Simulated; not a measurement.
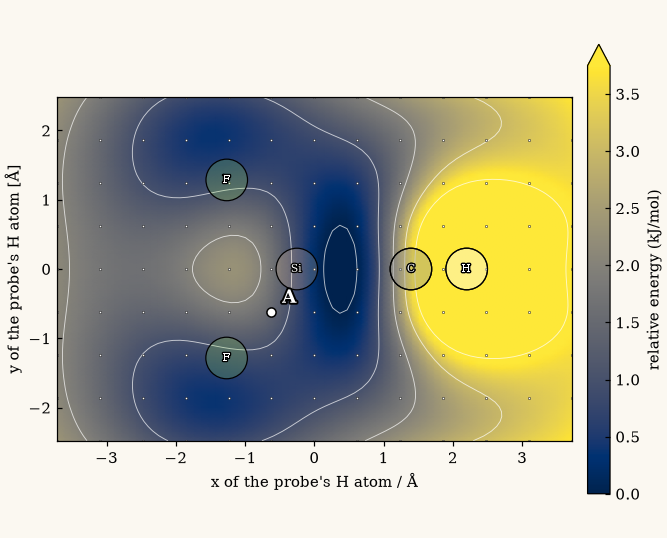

C₂H₂F₂Si (SMILES F[Si]1(F)C=C1) with the probe H2O. The probe is moved over a plane parallel to the molecule's main plane, 3.14 Å above it. Coordinates scanned: (1) x of the probe's H atom; (2) y of the probe's H atom. Nothing is relaxed (molecule and probe rigid, the probe upright with H nearest the plane). The grid has 13 × 9 points. Points are written as (first, second). Energies: kJ/mol, counted from the lowest grid point. The calculation used an electronic-structure code, RKS PBE-D4/def2-SVPD.

In the figure: a smooth colour map with a few white contour lines, dots at the grid points, labelled circles for the molecule's atoms, projected on the plane, one colour for all values above the top of the scale, the point A. Between grid points the surface is interpolated.

Q: Is A at rest? If not, where is it pushed?

A: A, at (−0.62 Å, −0.62 Å), is not a stationary point. The computed force is 0.017 eV/Å in the plane, pointing down and right in the picture (components 0.015 and −0.009 eV/Å).

The run behind this (10 atoms in its input) took 14 min of wall time on one thread of Arm Neoverse V1. Launch command: `dft run input.yaml --threads 1 --pin off --max-ram 2560MiB --backend cpu --events-out ev --progress --plain --runs-dir out`. The host was shared with other jobs. The program was a development build.
